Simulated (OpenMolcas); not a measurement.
# C2HCl2F3 (2,2-Dichloro-1,1,1-trifluoroethane), step by step

Wanted: a single-point energy (HF/ANO-XS-VDZ), then the vertical excitations (CASSCF(8,8)/ANO-XS-VDZ), then the excited states (CASPT2(8,8)/ANO-XS-VDZ) of C2HCl2F3 (2,2-Dichloro-1,1,1-trifluoroethane). 

Program for the calculation: OpenMolcas 26.06.

### 1 The molecule

The species is C2HCl2F3 (8 atoms), meant as a singlet with charge 0. As SMILES, `FC(F)(F)C(Cl)Cl`. The shape is that of a GFN2-xTB optimisation.

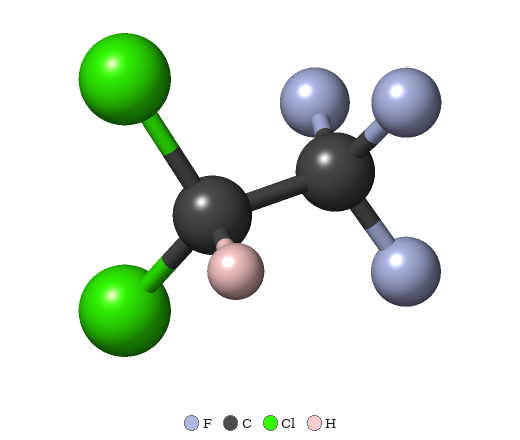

The structure, seen from a chosen angle (fluorine light blue, carbon dark grey, chlorine green, hydrogen pink).

### 2 The energy at HF/ANO-XS-VDZ (DKH2, RICD fitting) (run 1)

The input, mol.xyz:

```xyz
8

F     -0.217820    -1.357250     1.148110
C      0.180170    -0.752770     0.024660
F      1.489780    -0.989360    -0.096080
F     -0.430260    -1.352890    -0.990360
C     -0.099550     0.753410     0.085840
Cl    -1.840150     1.006060     0.301120
Cl     0.484180     1.506040    -1.409740
H      0.433640     1.186750     0.936440
```

The input, step1.inp:

```
* C2HCl2F3 Hartree-Fock

&GATEWAY
 Coord = mol.xyz
 Basis = ANO-XS-VDZ
 Group = NoSym
 RICD

&SEWARD
 Relativistic = R02E00

&SCF
 PrOrbitals = 0
```

Run with:

```sh
$ export MOLCAS_MEM=1860
$ pymolcas step1.inp > step1.log
```

The log of the run (excerpt; [...] marks lines left out):

```text
--- Start Module: gateway ---
[...]
--- Stop Module: gateway /rc=_RC_ALL_IS_WELL_ ---
--- Start Module: seward ---
[...]
      Basis functions           73
--- Stop Module: seward /rc=_RC_ALL_IS_WELL_ ---
--- Start Module: scf ---
[...]
       Convergence after  11 Iterations
[...]
::    Total SCF energy                              -1296.5038308473
[...]
      Total spin, S                                     0.0000000000
[...]
      Total electronic charge=   74.000000
      Total            charge=   -0.000000
[...]
      Dipole Moment (debye):
      Origin of the operator (angstrom)=   -0.1976    0.1235   -0.2325
                   X=  5.8017E-01               Y=  1.5536E+00               Z=  1.2475E+00           Total=  2.0753E+00
      Quadrupole Moment (debye*angstrom):
[...]
--- Stop Module: scf /rc=_RC_ALL_IS_WELL_ ---
[...]
```

Run time: 2.8 s. Hardware: 1 thread of Arm Neoverse V1, shared host; peak memory 0.1 GiB.

### 3 The excited states at CASSCF(8,8)/ANO-XS-VDZ (DKH2, RICD fitting, 3 states averaged) (run 2)

mol.xyz is that of step 2.

The input, step2.inp:

```
* C2HCl2F3 CASSCF

&GATEWAY
  COORD=mol.xyz
  BASIS=ANO-XS-VDZ
  GROUP=NoSym
  RICD

&SEWARD
  RELATIVISTIC=R02E00

&RASSCF
  FILEORB=$CurrDir/step1.ScfOrb
  SPIN=1
  NACTEL=8 0 0
  INACTIVE=33
  RAS2=8
  CIROOT=3 3 1
  ORBLISTING=Nothing
  ORBAPPEAR=Compact
```

Run with:

```sh
$ export MOLCAS_MEM=1860
$ pymolcas step2.inp > step2.log
```

The log of the run (excerpt; [...] marks lines left out):

```text
--- Start Module: gateway ---
[...]
--- Stop Module: gateway /rc=_RC_ALL_IS_WELL_ ---
--- Start Module: seward ---
[...]
      Basis functions           73
--- Stop Module: seward /rc=_RC_ALL_IS_WELL_ ---
--- Start Module: rasscf ---
[...]
      Number of active orbitals                  8
[...]
      Spin quantum number                      0.0
[...]
      Active orbitals                            8
[...]
      Number of CSFs                          1764
[...]
      Number of root(s) required                 3
[...]
      Convergence after 50 iterations
[...]
      printout of CI-coefficients larger than  0.05 for root  1
      energy=   -1296.554057
      conf/sym  11111111     Coeff  Weight
             1  22220000   0.97194 0.94467
             3  222u0d00  -0.08436 0.00712
            14  u222d000   0.09525 0.00907
            20  22200200  -0.07853 0.00617
            49  u22dud00   0.09202 0.00847
           108  02222000  -0.07684 0.00590
[...]
      Natural orbitals and occupation numbers for root  1
      sym 1:   1.964969   1.996238   1.996592   1.960866   0.041255   0.035317   0.002677   0.002086
      Natural orbitals and occupation numbers for root  2
      sym 1:   1.972843   1.266794   1.727506   1.968019   0.768338   0.285875   0.006434   0.004191
      Natural orbitals and occupation numbers for root  3
      sym 1:   1.971163   1.521701   1.472367   1.963704   0.557213   0.502378   0.005577   0.005896
      ************************************************************************************************************************
      *                                                    Final results                                                     *
[...]
::    RASSCF root number  1 Total energy:  -1296.55405699
::    RASSCF root number  2 Total energy:  -1296.26736337
::    RASSCF root number  3 Total energy:  -1296.25422278
[...]
      Total electronic charge=   74.000000
      Total            charge=   -0.000000
[...]
      Dipole Moment (debye):
      Origin of the operator (angstrom)=   -0.1976    0.1235   -0.2325
                   X= -3.4044E-01               Y=  2.4407E+00               Z=  3.8245E-01           Total=  2.4938E+00
      Quadrupole Moment (debye*angstrom):
[...]
--- Stop Module: rasscf /rc=_RC_ALL_IS_WELL_ ---
[...]
```

Run time: 12 s. Hardware: 1 thread of Arm Neoverse V1, shared host; peak memory 0.1 GiB.

The roots found:

| excited state | energy (eV) |
| --- | --- |
| 1 | 7.801 |
| 2 | 8.159 |

### 4 The vertical excitations at CASPT2(8,8)/ANO-XS-VDZ (DKH2, RICD fitting, ipea shift 0.25 Eh, pt2 variant MS, 3 states averaged) (run 3)

mol.xyz is that of step 3.

The input, step3.input:

```
&gateway
coord = mol.xyz
basis = ANO-XS-VDZ
group = NoSym
ricd
&seward
relativistic = R02E00
&rasscf
fileorb = $CurrDir/step2.RasOrb
spin = 1
nactel = 8 0 0
inactive = 33
ras2 = 8
ciroot = 3 3 1
orblisting = Nothing
orbappear = Compact
&caspt2
multistate = all
imaginary = 0.2
&rassi
nrofjobiphs = 1 all
iphnames
JOBMIX
ejob
```

Run with:

```sh
$ export MOLCAS_MEM=1860
$ pymolcas step3.input > step3.log
```

The log of the run (excerpt; [...] marks lines left out):

```text
--- Start Module: gateway ---
[...]
--- Stop Module: gateway /rc=_RC_ALL_IS_WELL_ ---
[...]
      Basis functions           73
[...]
      Number of active orbitals                  8
[...]
      Spin quantum number                      0.0
[...]
      Active orbitals                            8
[...]
      Number of CSFs                          1764
[...]
      Number of root(s) required                 3
[...]
      Convergence after  5 iterations
[...]
      printout of CI-coefficients larger than  0.05 for root  1
      energy=   -1296.554055
      conf/sym  11111111     Coeff  Weight
             1  22220000   0.97194 0.94467
             3  222u0d00  -0.08435 0.00712
            14  u222d000   0.09525 0.00907
            20  22200200  -0.07853 0.00617
            49  u22dud00   0.09202 0.00847
           108  02222000  -0.07683 0.00590
[...]
      Natural orbitals and occupation numbers for root  1
      sym 1:   1.964968   1.996240   1.996594   1.960866   0.041256   0.035316   0.002675   0.002086
      Natural orbitals and occupation numbers for root  2
      sym 1:   1.972841   1.266795   1.727507   1.968019   0.768337   0.285875   0.006435   0.004191
      Natural orbitals and occupation numbers for root  3
      sym 1:   1.971162   1.521737   1.472332   1.963704   0.557260   0.502331   0.005577   0.005896
      ************************************************************************************************************************
      *                                                    Final results                                                     *
[...]
::    RASSCF root number  1 Total energy:  -1296.55405489
::    RASSCF root number  2 Total energy:  -1296.26736445
[...]
      Total electronic charge=   74.000000
      Total            charge=   -0.000000
[...]
--- Start Module: caspt2 ---
[...]
::    MS-CASPT2 Root  3     Total energy:  -1296.80872604
[...]
::    RASSI State    1     Total energy:   -1297.10792642332035
::    RASSI State    2     Total energy:   -1296.82352792800975
::    RASSI State    3     Total energy:   -1296.80872604260549
[...]
  SPIN-FREE ENERGIES:
  (Shifted by EMIN (a.u.) =      -1297.1079264233)
 SF State       Relative EMIN(au)   Rel lowest level(eV)    D:o, cm**(-1)
     1             0.0000000000        0.0000000000              0.0000
     2             0.2843984953        7.7388773037          62418.2549
     3             0.2992003807        8.1416571246          65666.8933
[...]
```

It took 11 s on 1 thread of Arm Neoverse V1, shared host; peak memory 0.1 GiB.

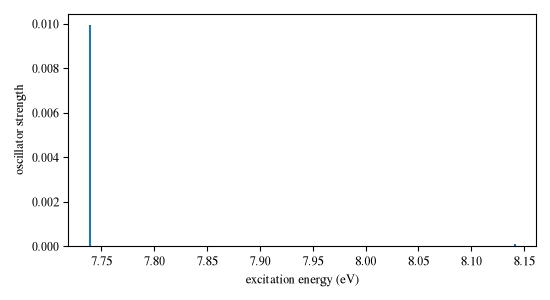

Vertical excitations as sticks.

The roots found:

| excited state | energy (eV) | strength |
| --- | --- | --- |
| 1 | 7.739 | 0.0100 |
| 2 | 8.142 | 0.0001 |

### 5 Summary of results

```
                                                                        quantity           value
                                              run 1, HF/ANO-XS-VDZ: total energy  -1296.50383 Eh
                                             run 1, HF/ANO-XS-VDZ: dipole moment          2.08 D
                                               run 1, HF/ANO-XS-VDZ: HOMO energy       -12.94 eV
                                               run 1, HF/ANO-XS-VDZ: LUMO energy         3.74 eV
                                             run 1, HF/ANO-XS-VDZ: HOMO–LUMO gap        16.68 eV
                  run 2, CASSCF(8,8)/ANO-XS-VDZ: energy of the lowest of 3 roots  -1296.55406 Eh
                   run 2, CASSCF(8,8)/ANO-XS-VDZ: dipole moment (CASSCF density)          2.15 D
run 2, CASSCF(8,8)/ANO-XS-VDZ: lowest excitation energy within this active space         7.80 eV
                  run 3, CASPT2(8,8)/ANO-XS-VDZ: energy of the lowest of 3 roots  -1297.10793 Eh
                   run 3, CASPT2(8,8)/ANO-XS-VDZ: dipole moment (CASSCF density)          2.15 D
run 3, CASPT2(8,8)/ANO-XS-VDZ: lowest excitation energy within this active space         7.74 eV
```

In words: Mulliken charges (run 1, HF/ANO-XS-VDZ) run from -0.54 on C5 to +1.04 on C2; they depend strongly on the basis. The orbitals (run 2, CASSCF(8,8)/ANO-XS-VDZ) are averaged over several states, so each root lies above its own optimum (it can stand above Hartree-Fock), and forces and dipoles share that bias. The basis has no diffuse functions, so Rydberg states are missing or pushed up, and the true lowest state may lie lower. The orbitals (run 3, CASPT2(8,8)/ANO-XS-VDZ) are averaged over several states, so each root lies above its own optimum (it can stand above Hartree-Fock), and forces and dipoles share that bias.
